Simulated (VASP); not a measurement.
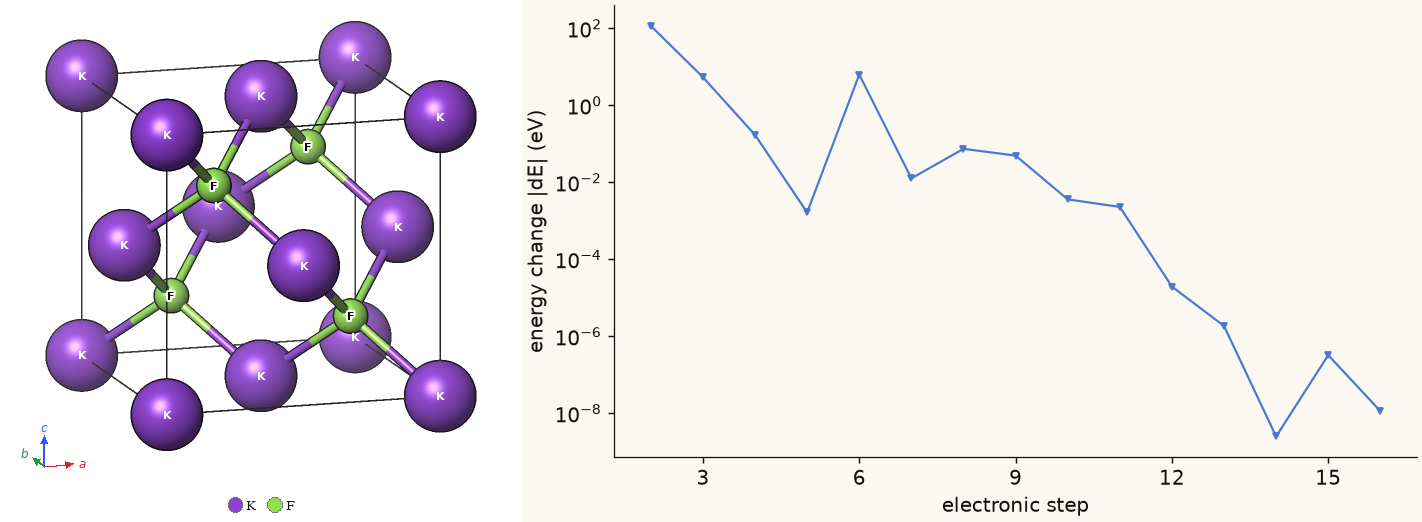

Beside the plot: the structure in its conventional cell.

The plot shows the electronic steps of a calculation: energy change |dE|.

KF (2 atoms in the cell), run with VASP.

INCAR
```
ENCUT = 520.000000
SIGMA = 0.010000
EDIFF = 1.00e-07
ALGO = Normal
METAGGA = R2SCAN
PREC = Accurate
IBRION = -1
ISIF = 2
ISMEAR = 0
NBANDS = 15
NELM = 120
NSW = 0
LASPH = .TRUE.
LCHARG = .FALSE.
LWAVE = .FALSE.
LREAL = .FALSE.
ISYM = 1
```

KPOINTS
```
KPOINTS created by Atomic Simulation Environment
0
Gamma
8 8 8
0 0 0
```

POSCAR
```
K  F
 1.0000000000000000
     0.0000000000000000    2.9354014085858746    2.9354014085858746
     2.9354014085858746    0.0000000000000000    2.9354014085858746
     2.9354014085858746    2.9354014085858746    0.0000000000000000
 K   F
   1   1
Cartesian
  0.0000000000000000  0.0000000000000000  0.0000000000000000
  1.4677007042929373  1.4677007042929373  1.4677007042929373
```

Question: Did the calculation converge?

Answer: Converged, in 16 steps. The energy change falls unevenly and jumps up by a factor of two or more 3 times on the way down, most sharply at step 6 (by about 4 orders of magnitude). The jump at step 6 comes where the charge density, held fixed for the first 5 steps, starts to be updated.
